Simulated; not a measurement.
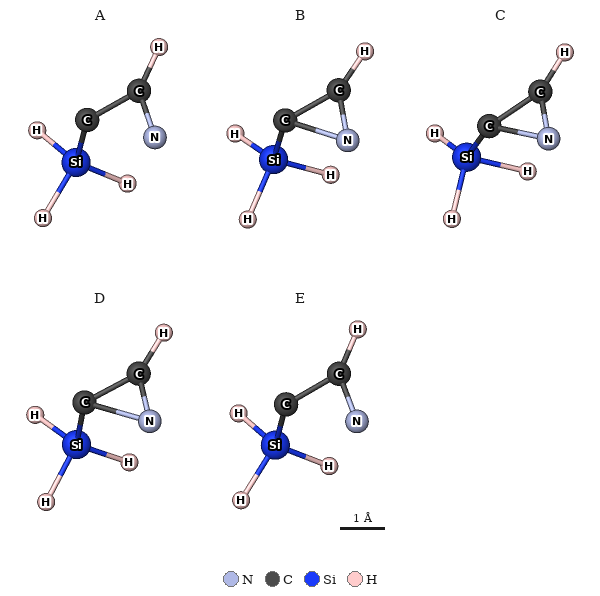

5 geometries from one relaxation of C2H4NSi (charge −1), in shuffled order. Style: ball-and-stick. Shown from a free direction.

It is one of the separated reactants of a reaction.

Theory: RKS PBE-D4/def2-SVPD. Settings: force threshold 0.03 eV/Å; at most 250 steps.

Order the frames from highest to lowest energy.

Answer. C, B, D, E, A. They are steps 0, 1, 3, 4, 11, at +1.177 eV, +0.247 eV, +0.054 eV, +0.018 eV relative to the last. An H atom moves most after the best rigid fit: 0.38 Å. Largest moves by element: H 0.38 Å, Si 0.27 Å, C 0.18 Å, N 0.15 Å. Some distances before and after: C–N 1.614 → 1.858 Å, H–Si 1.420 → 1.529 Å, C–Si 1.924 → 1.829 Å, C–N 1.246 → 1.279 Å. Bond angles that change, for instance: C–Si–H 96.8° → 121.4°, C–Si–H 132.2° → 110.9°, H–Si–H 118.1° → 103.0°. Groups turn about C–C by about 25°. Over 9 accepted moves (11 points after the start) the energy falls by 1.177 eV. Largest force component: 4.3 eV/Å at the start, 0.021 eV/Å at the end. The line search rejected the trial steps at points 5, 10 of the run. The run took 22 s on 2 threads of Arm Neoverse V2, with other jobs on the host.
